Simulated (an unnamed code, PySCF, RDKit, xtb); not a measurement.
# Isomers of CH7N3W, a sample narrowed down

A sample of isomers of CH7N3W is drawn. Aim: find which of them has the lowest free energy at 298.15 K, then its properties. The sample is small against all isomers, and the most stable one of this formula need not be in it. One structure proposed beforehand is put among the starts (marked given), to see whether the search confirms or beats it.

Plan: many cheap relaxations first (GFN2-xTB), then density-functional screening, relaxation at PBE0-D4/def2-SVP, vibrations (at GFN2-xTB) and a final energy. The numbers are computed, not measured.

1 further run of the same task is left out (set aside as unsound or not needed).

**1. Drawing up candidates**

Isomers were drawn by moving bonds and hydrogen atoms under normal valences; this is a sample, not all of them. O–O, O–halogen and N–halogen bonds and N–N–N chains are not drawn. That gives 1 candidate.

```tsv
label	SMILES	spin
c682	[CH3][W](=[NH])(=[NH])[NH2]	singlet
```

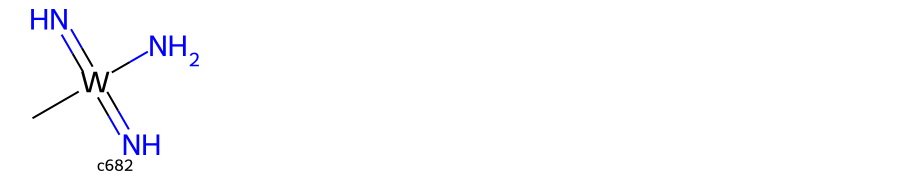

Structural formulas of the candidates.

Candidates are built by distance geometry, with a force field where one applies, in up to four conformers (letters a to d). 6 more come from a given structure, shaken or with two atoms exchanged.

**2. First filter: tight binding**

All 10 starts are relaxed the same way. One of them, c823 (given structure shaken), in full:

Contents of start.xyz:

```xyz
12
c823
C     -1.547394     0.831468     0.850576
N      0.677891    -0.628117     1.478537
N      1.195153     1.427985    -0.748913
N     -0.135415    -1.133085    -1.104873
W      0.882306    -0.261353    -0.269790
H     -1.774385     0.677470     1.140779
H     -1.910437     1.345105     1.095229
H     -1.946159     0.921829    -0.337634
H      2.089265    -0.486104     2.363379
H      2.009011     2.631545    -1.130876
H      0.397361    -2.383352    -0.981312
H      0.314332    -1.139525    -2.271570
```

The run is started by

```sh
$ xtb start.xyz --gfn 2 --opt
```

Standard output (excerpt; [...] marks lines left out):

```text
* xtb version 6.7.1
[...]
          :  # basis functions                  33          :
[...]
          :  # electrons                        32          :
[...]
          :  Hamiltonian                  GFN2-xTB          :
[...]
          :  net charge                          0          :
          :  unpaired electrons                  0          :
[...]
   *** convergence criteria satisfied after 33 iterations ***
[...]
   *** GEOMETRY OPTIMIZATION CONVERGED AFTER 34 ITERATIONS ***
[...]
   *** convergence criteria satisfied after 4 iterations ***
[...]
         ::                     SUMMARY                     ::
         :::::::::::::::::::::::::::::::::::::::::::::::::::::
         :: total energy             -16.880285481780 Eh    ::
         :: gradient norm              0.000784734940 Eh/a0 ::
         :: HOMO-LUMO gap              2.544760834955 eV    ::
         ::.................................................::
         :: SCC energy               -17.054488883928 Eh    ::
         :: -> isotropic ES            0.032329358348 Eh    ::
         :: -> anisotropic ES          0.010161037400 Eh    ::
         :: -> anisotropic XC          0.010766365635 Eh    ::
         :: -> dispersion             -0.007327194255 Eh    ::
         :: repulsion energy           0.174203402148 Eh    ::
         :: add. restraining           0.000000000000 Eh    ::
         :: total charge              -0.000000000000 e     ::
         :::::::::::::::::::::::::::::::::::::::::::::::::::::
[...]
        16        2.0000           -0.3443682              -9.3707 (HOMO)
        17                         -0.2508499              -6.8260 (LUMO)
[...]
     #   Z          covCN         q      C6AA      α(0)
     1   6 C        3.679    -0.184    24.350     7.068
     2   7 N        1.743    -0.430    32.154     8.392
     3   7 N        1.743    -0.430    32.141     8.390
     4   7 N        2.596    -0.366    29.459     8.061
     5  74 W        3.558     0.533   460.540    47.331
     6   1 H        0.923     0.062     2.177     2.308
     7   1 H        0.923     0.071     2.076     2.253
     8   1 H        0.922     0.060     2.197     2.318
     9   1 H        0.860     0.169     1.282     1.773
    10   1 H        0.860     0.169     1.281     1.773
    11   1 H        0.860     0.174     1.251     1.752
    12   1 H        0.860     0.173     1.252     1.753
[...]
     #   Z sym  total        # sym  WBO       # sym  WBO       # sym  WBO
 ---------------------------------------------------------------------------
     1   6 C    3.926 --     5 W    1.030     7 H    0.922     6 H    0.916
                             8 H    0.910
     2   7 N    3.352 --     5 W    2.260     9 H    0.886
     3   7 N    3.352 --     5 W    2.260    10 H    0.886
     4   7 N    3.250 --     5 W    1.281    12 H    0.900    11 H    0.900
     5  74 W    7.313 --     3 N    2.260     2 N    2.260     4 N    1.281
                             1 C    1.030
     6   1 H    0.996 --     1 C    0.916
     7   1 H    0.995 --     1 C    0.922
     8   1 H    0.996 --     1 C    0.910
     9   1 H    0.972 --     2 N    0.886
    10   1 H    0.972 --     3 N    0.886
    11   1 H    0.970 --     4 N    0.900
[...]
molecular dipole:
                 x           y           z       tot (Debye)
 q only:       -0.486      -0.407      -0.367
   full:       -0.763      -0.913      -0.817       3.667
molecular quadrupole (traceless):
[...]
          | TOTAL ENERGY              -16.880285481780 Eh   |
          | GRADIENT NORM               0.000784734940 Eh/α |
          | HOMO-LUMO GAP               2.544760834955 eV   |
           -------------------------------------------------
[...]
```

**3. The minima found**

10 of the 10 relaxations converged; 7 ended on a minimum already found. 3 distinct structures remain:

```tsv
label	start	SMILES after	spin	energy (kcal/mol)
c119	altered	[CH3][W](=[NH])(=[NH])[NH2]	singlet	0.0
c245	altered	[CH3][WH]([NH2])[N][NH] ‡	triplet	6.0
c261	altered	[CH2][W]([NH])([NH])[NH3] ‡	singlet	48.1
```

‡ marks the bonded skeleton alone, with all bonds drawn single: no Lewis structure was assigned that passes a check against the bond lengths.

GFN2-xTB has no spin polarisation, so it can't rank spin states and is rough for open shells.

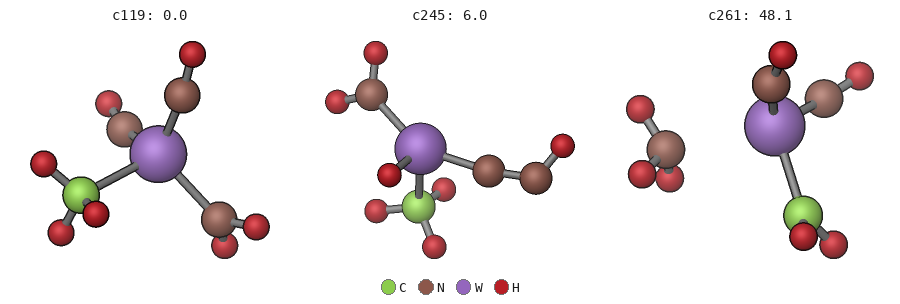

The 3 lowest minima that did not fall apart, with their GFN2-xTB energies in kcal/mol.

**4. Single points on the low minima**

A choice of the minima (the low ones first, few conformers of a pattern, up to a cap) and the lowest that fell apart get a single point at r2SCAN-D4/def2-SVP on the tight-binding geometry. The lowest singlets are also tried as triplets at the same geometry (label ending in t). The first, c119:

Contents of input.yaml:

```yaml
crystal:
  periodic: [false, false, false]
  atoms:
    - {symbol: C, position_ang: [-1.555530, 0.736625, 0.377103]}
    - {symbol: N, position_ang: [1.037027, -0.519624, 1.623696]}
    - {symbol: N, position_ang: [1.327651, 1.513351, -0.583431]}
    - {symbol: N, position_ang: [0.391879, -1.410702, -1.339811]}
    - {symbol: W, position_ang: [0.515926, 0.042166, 0.013689]}
    - {symbol: H, position_ang: [-2.194822, -0.094746, 0.724764]}
    - {symbol: H, position_ang: [-1.653538, 1.534599, 1.127654]}
    - {symbol: H, position_ang: [-2.013144, 1.126325, -0.549692]}
    - {symbol: H, position_ang: [1.520802, -0.632608, 2.517867]}
    - {symbol: H, position_ang: [1.946473, 2.320755, -0.690772]}
    - {symbol: H, position_ang: [0.381324, -2.417238, -1.140469]}
    - {symbol: H, position_ang: [0.539231, -1.306504, -2.349754]}
basis:
  gaussian: {orbitals: def2-SVP}
hamiltonian: {xc: {name: r2SCAN}, dispersion: d4}
scf: {lower_state_search: off}
output: {orbitals: {seedname: orbitals}}
```

The run is started by

```sh
$ dft run input.yaml --threads 2 --pin off --max-ram 5220MiB --events-out events.jsonl --progress --plain --runs-dir runs
```

Standard output (excerpt; [...] marks lines left out):

```text
Warning: RAYON_NUM_THREADS=2 ignored (pool sized by the plan → 2); use --threads N
Functional definition: r2SCAN
  name "r2SCAN"
[...]
1387 factors; their error is unknown
[...]
mean field -7442.49700236 eV, -273.5067201312 hartree, gradient 9.3e-6 eV, S^2 0.000000; 0 other end points of the search recorded, 0 dependent functions left out
reference -7442.49702703 eV, -273.5067210378 hartree; 24, 24 occupied and 99, 99 virtual orbitals, 1387 factors
Total energy: -7442.56590570 eV, -273.5092522822 hartree
Checks for a lower state left out: stability, starts, cluster_reference, orbital_swaps, neighbouring_geometries, increment
```

It took 2.1 s on 2 threads of Intel Xeon at 2.60GHz (Ice Lake), shared host; peak memory 0.17 GiB.

Relative energies in kcal/mol, each column from its lowest structure that stays in one piece:

```tsv
label	SMILES	spin	GFN2-xTB	r2SCAN-D4/def2-SVP
c119	[CH3][W](=[NH])(=[NH])[NH2]	singlet	0.0	0.0
c261	[CH2][W]([NH])([NH])[NH3] ‡	singlet	48.1	38.8
c245	[CH3][WH]([NH2])[N][NH] ‡	triplet	6.0	86.9
c261t	[CH2][W]([NH])([NH])[NH3] ‡	triplet	–	91.1
c119t	[CH3][W](=[NH])(=[NH])[NH2]	triplet	–	97.2
```

‡ marks the bonded skeleton alone, with all bonds drawn single: no Lewis structure was assigned that passes a check against the bond lengths.

**5. Relaxing the best candidates**

3 candidates are relaxed at PBE0-D4/def2-SVP (chosen among the lowest in one piece, with other spins of them). The first, c119:

input.yaml, as its differences from that of step 4:

```diff
@@ -17,4 +17,4 @@
   gaussian: {orbitals: def2-SVP}
-hamiltonian: {xc: {name: r2SCAN}, dispersion: d4}
+hamiltonian: {xc: {name: PBE0}, dispersion: d4}
 scf: {lower_state_search: off}
-output: {orbitals: {seedname: orbitals}}
+relax: {f_tol: 0.006}
```

The run is started by

```sh
$ dft run input.yaml --threads 2 --pin off --max-ram 5220MiB --events-out events.jsonl --progress --plain --runs-dir runs
```

Standard output (excerpt; [...] marks lines left out):

```text
Warning: RAYON_NUM_THREADS=2 ignored (pool sized by the plan → 2); use --threads N
[...]
Functional definition: PBE0
  name "PBE0"
[...]
1378 factors; integrals over basis functions are off by at most 5.4e-4 eV
[...]
mean field -7437.55974341 eV, -273.3252792114 hartree, gradient 5.9e-6 eV, S^2 0.000000; 0 other end points of the search recorded, 0 dependent functions left out
[...]
reference -7437.55979708 eV, -273.3252811836 hartree; 24, 24 occupied and 99, 99 virtual orbitals, 1378 factors
relax step   1: F+E_penalty+E_count = -7437.79441041 eV  Δ(F+E_penalty+E_count) = +0.000e0 eV  max|allowed force component| = 1.105e0 eV/Å  Δτ_max = 0.0000 Å  (17 SCF iters, accepted)
[...]
relax step   3: F+E_penalty+E_count = -7437.97055366 eV  Δ(F+E_penalty+E_count) = -6.461e-2 eV  max|allowed force component| = 3.331e-1 eV/Å  Δτ_max = 0.0526 Å  (26 SCF iters, accepted)
[...]
Atom 3 at     0.384255    -1.381629    -1.317777 Å, force     0.000340    -0.000145    -0.000124 eV/Å
Atom 4 at     0.422417     0.051431     0.010194 Å, force     0.000134     0.000274     0.000472 eV/Å
Atom 5 at    -2.180317    -0.098063     0.751966 Å, force     0.000010     0.000816    -0.000188 eV/Å
Atom 6 at    -1.577087     1.541497     1.118313 Å, force    -0.000464    -0.000924    -0.000891 eV/Å
Atom 7 at    -2.004703     1.113974    -0.561150 Å, force    -0.000240    -0.000121     0.000900 eV/Å
Atom 8 at     1.549072    -0.579038     2.402065 Å, force     0.000187     0.000064     0.000088 eV/Å
Atom 9 at     1.952479     2.208452    -0.617491 Å, force     0.000218    -0.000079    -0.000084 eV/Å
Atom 10 at     0.429944    -2.369854    -1.084783 Å, force    -0.000174    -0.000250    -0.000002 eV/Å
Atom 11 at     0.592340    -1.245122    -2.303189 Å, force     0.000116     0.000007    -0.000057 eV/Å
Dipole moment:     0.177041    -0.196800    -0.158043 e Å
Checks for a lower state left out: stability, starts, cluster_reference, orbital_swaps, neighbouring_geometries, increment
```

It took 33 s on 2 threads of Intel Xeon at 2.60GHz (Ice Lake), shared host; peak memory 0.29 GiB.

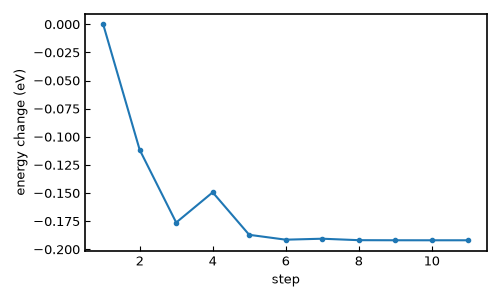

Energy along the run, all evaluated steps.

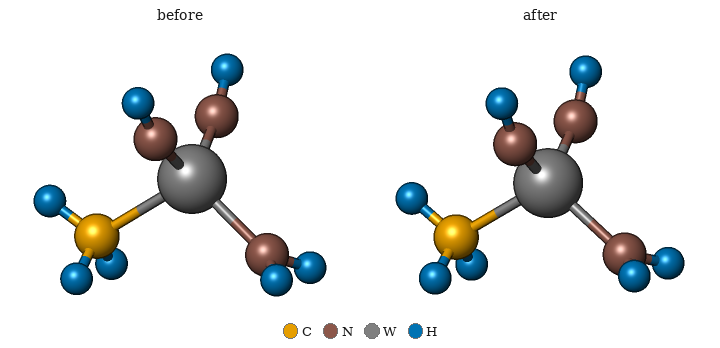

Before and after, at one scale.

After the run. Bond lengths: C1–W5 2.128 Å, N2–W5 1.756 Å, N3–W5 1.756 Å, N4–W5 1.954 Å, C1–H6 1.102 Å, C1–H7 1.101 Å, C1–H8 1.102 Å, N2–H9 1.014 Å, N3–H10 1.014 Å, N4–H11 1.016 Å, N4–H12 1.016 Å. Some angles: C1–W5–N2 104.4°, C1–W5–N3 104.4°, C1–W5–N4 109.4°, N2–W5–N3 115.8°, N2–W5–N4 111.1°, N3–W5–N4 111.1°, W5–C1–H6 110.0°, W5–C1–H7 111.3°, W5–C1–H8 110.0°, W5–N2–H9 156.7°.

**6. The relaxed candidates**

```tsv
label	spin	r2SCAN-D4/def2-SVP (kcal/mol)	PBE0-D4/def2-SVP, relaxed (kcal/mol)	time
c119	singlet	0.0	0.0	33 s
c261	singlet	38.8	35.3	36 s
c245	triplet	86.9	78.8	2.6 min
```

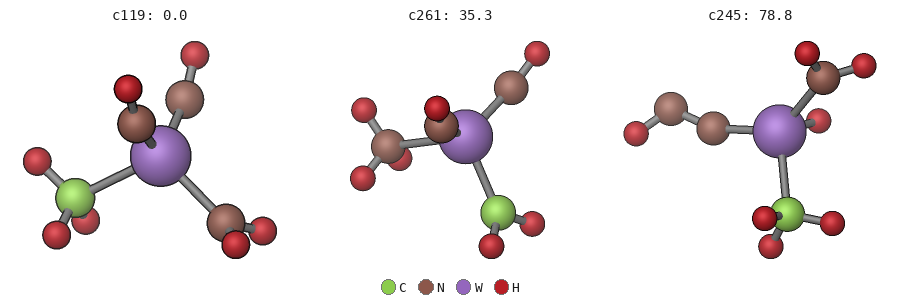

The relaxed structures, with energies at PBE0-D4/def2-SVP in kcal/mol.

**7. Harmonic analysis of the finalists**

The lowest few in one piece go on as finalists. In this search the thermal terms come from GFN2-xTB at its own nearest minimum. The first, c119:

Contents of start.xyz:

```xyz
12
c119
C     -1.561241     0.731475     0.372776
N      0.972684    -0.544729     1.567998
N      1.263434     1.464005    -0.608076
N      0.384255    -1.381629    -1.317777
W      0.422417     0.051431     0.010194
H     -2.180317    -0.098063     0.751966
H     -1.577087     1.541497     1.118313
H     -2.004703     1.113974    -0.561150
H      1.549072    -0.579038     2.402065
H      1.952479     2.208452    -0.617491
H      0.429944    -2.369854    -1.084783
H      0.592340    -1.245122    -2.303189
```

The run is started by

```sh
$ xtb start.xyz --gfn 2 --ohess tight
```

Standard output (excerpt; [...] marks lines left out):

```text
* xtb version 6.7.1
[...]
          :  # basis functions                  33          :
[...]
          :  # electrons                        32          :
[...]
          :  Hamiltonian                  GFN2-xTB          :
[...]
          :  net charge                          0          :
          :  unpaired electrons                  0          :
[...]
   *** convergence criteria satisfied after 27 iterations ***
[...]
   *** GEOMETRY OPTIMIZATION CONVERGED AFTER 11 ITERATIONS ***
[...]
   *** convergence criteria satisfied after 4 iterations ***
[...]
         ::                     SUMMARY                     ::
         :::::::::::::::::::::::::::::::::::::::::::::::::::::
         :: total energy             -16.880331817126 Eh    ::
         :: gradient norm              0.000376465436 Eh/a0 ::
         :: HOMO-LUMO gap              2.544079725460 eV    ::
         ::.................................................::
         :: SCC energy               -17.054744950915 Eh    ::
         :: -> isotropic ES            0.032383537324 Eh    ::
         :: -> anisotropic ES          0.010153727854 Eh    ::
         :: -> anisotropic XC          0.010755815706 Eh    ::
         :: -> dispersion             -0.007327347533 Eh    ::
         :: repulsion energy           0.174413133790 Eh    ::
         :: add. restraining           0.000000000000 Eh    ::
         :: total charge               0.000000000000 e     ::
         :::::::::::::::::::::::::::::::::::::::::::::::::::::
[...]
        16        2.0000           -0.3444077              -9.3718 (HOMO)
        17                         -0.2509145              -6.8277 (LUMO)
[...]
molecular dipole:
                 x           y           z       tot (Debye)
 q only:       -0.435      -0.401      -0.428
   full:       -0.650      -0.899      -0.916       3.657
molecular quadrupole (traceless):
[...]
          | TOTAL ENERGY              -16.880331817161 Eh   |
          | TOTAL ENTHALPY            -16.788247846075 Eh   |
          | TOTAL FREE ENERGY         -16.832006525147 Eh   |
          | GRADIENT NORM               0.000376263259 Eh/α |
[...]
```

**8. Zero-point energy and free-energy terms**

As xtb prints them, at 298.15 K, with its own treatment of low modes:

```tsv
label	SMILES	spin	lowest mode (cm⁻¹)	zero-point (kcal/mol)	G − E (kcal/mol)
c119	[CH3][W](=[NH])(=[NH])[NH2]	singlet	82	51.5	30.3
c261	[CH2][W]([NH])([NH])[NH3] ‡	singlet	55	52.2	30.6
c245	[CH3][WH]([NH2])[N][NH] ‡	triplet	84	50.5	28.7
```

‡ marks the bonded skeleton alone, with all bonds drawn single: no Lewis structure was assigned that passes a check against the bond lengths.

**9. Energies at the top level**

Single points at CCSD(T)/def2-SVP on the refined geometries decide the order.

c119, CCSD(T)/def2-SVP:

Contents of input.yaml:

```yaml
basis:
  gaussian:
    orbitals: def2-SVP
crystal:
  periodic: [false, false, false]
  atoms:
    - {symbol: C, position_ang: [-1.561241, 0.731475, 0.372776]}
    - {symbol: N, position_ang: [0.972684, -0.544729, 1.567998]}
    - {symbol: N, position_ang: [1.263434, 1.464005, -0.608076]}
    - {symbol: N, position_ang: [0.384255, -1.381629, -1.317777]}
    - {symbol: W, position_ang: [0.422417, 0.051431, 0.010194]}
    - {symbol: H, position_ang: [-2.180317, -0.098063, 0.751966]}
    - {symbol: H, position_ang: [-1.577087, 1.541497, 1.118313]}
    - {symbol: H, position_ang: [-2.004703, 1.113974, -0.561150]}
    - {symbol: H, position_ang: [1.549072, -0.579038, 2.402065]}
    - {symbol: H, position_ang: [1.952479, 2.208452, -0.617491]}
    - {symbol: H, position_ang: [0.429944, -2.369854, -1.084783]}
    - {symbol: H, position_ang: [0.592340, -1.245122, -2.303189]}
correlation:
  method: ccsd_t
  frozen_orbitals: {H: 0, C: 1, "N": 1, W: 0}
```

The run is started by

```sh
$ dft run input.yaml --threads 2 --pin off --max-ram 5220MiB --events-out events.jsonl --progress --plain --runs-dir runs
```

Standard output (excerpt; [...] marks lines left out):

```text
Warning: RAYON_NUM_THREADS=2 ignored (pool sized by the plan → 2); use --threads N
Functional definition: HF
  name "HF"
[...]
1260 factors; integrals over basis functions are off by at most 1.2e-3 eV
[...]
mean field -7388.87050444 eV, -271.5359826819 hartree, gradient 2.6e-6 eV, S^2 0.000000; 0 other end points of the search recorded, 0 dependent functions left out
4 core orbitals not correlated: weight in the atoms' cores, before any rotation towards them, 1.000 or more for the frozen orbitals, at most 0.000 for the correlated occupied ones
reference -7388.87050444 eV, -271.5359826819 hartree; 20, 20 occupied and 99, 99 virtual orbitals, 1260 factors
second order -28.70795169 eV of doubles, -0.00000000 eV of singles
cycle   1  -26.67986572 eV  change     2.0e0 eV  update   2.4e-1
[...]
cycle  11  -28.25850262 eV  change    4.9e-5 eV  update   1.7e-5
perturbative correction -1.36131156 eV, -0.0500272769 hartree
Total energy: -7418.49031862 eV, -272.6244907759 hartree
```

It took 23 s on 2 threads of Intel Xeon at 2.60GHz (Ice Lake), shared host; peak memory 0.92 GiB.

**10. c119 at MP2/def2-TZVPP**

Contents of input.yaml:

```yaml
crystal:
  periodic: [false, false, false]
  atoms:
    - symbol: C
      position_ang: [-1.561241, 0.731475, 0.372776]
    - symbol: "N"
      position_ang: [0.972684, -0.544729, 1.567998]
    - symbol: N
      position_ang: [1.263434, 1.464005, -0.608076]
    - symbol: "N"
      position_ang: [0.384255, -1.381629, -1.317777]
    - symbol: W
      position_ang: [0.422417, 0.051431, 0.010194]
    - symbol: H
      position_ang: [-2.180317, -0.098063, 0.751966]
    - symbol: H
      position_ang: [-1.577087, 1.541497, 1.118313]
    - symbol: H
      position_ang: [-2.004703, 1.113974, -0.561150]
    - symbol: H
      position_ang: [1.549072, -0.579038, 2.402065]
    - symbol: H
      position_ang: [1.952479, 2.208452, -0.617491]
    - symbol: H
      position_ang: [0.429944, -2.369854, -1.084783]
    - symbol: H
      position_ang: [0.592340, -1.245122, -2.303189]
basis:
  gaussian:
    orbitals: def2-TZVPP
correlation:
  method: mp2
  frozen_orbitals: {H: 0, C: 1, "N": 1, W: 0}
```

The run is started by

```sh
$ dft run input.yaml --threads 2 --pin off --max-ram 5220MiB --events-out events.jsonl --progress --plain --runs-dir runs
```

Standard output:

```text
Warning: RAYON_NUM_THREADS=2 ignored (pool sized by the plan → 2); use --threads N
[... 2 set-up lines as earlier in the session ...]
  exchange = exact_x
  correlation = 0
1688 factors; integrals over basis functions are off by at most 1.3e-3 eV
mean field evaluation 1: about -7386.8942 eV, gradient 7.0e1 eV
mean field evaluation 2: about -7387.1058 eV, gradient 7.0e1 eV
mean field evaluation 4: about -7396.0616 eV, gradient 1.3e1 eV
mean field evaluation 8: about -7396.4670 eV, gradient 8.3e-1 eV
mean field evaluation 16: about -7396.4697 eV, gradient 3.4e-6 eV
mean field -7396.46970452 eV, -271.8152481338 hartree, gradient 3.4e-6 eV, S^2 0.000000; 0 other end points of the search recorded, 0 dependent functions left out
4 core orbitals not correlated: weight in the atoms' cores, before any rotation towards them, 1.000 or more for the frozen orbitals, at most 0.000 for the correlated occupied ones
reference -7396.46970452 eV, -271.8152481338 hartree; 20, 20 occupied and 254, 254 virtual orbitals, 1688 factors
second order -36.50702992 eV of doubles, -0.00000000 eV of singles
Total energy: -7432.97673444 eV, -273.1568567381 hartree
```

Run time: 7.2 s. Hardware: 2 threads of Intel Xeon at 2.60GHz (Ice Lake), shared host; peak memory 0.76 GiB.

(Part 1 of 2 ends here.)
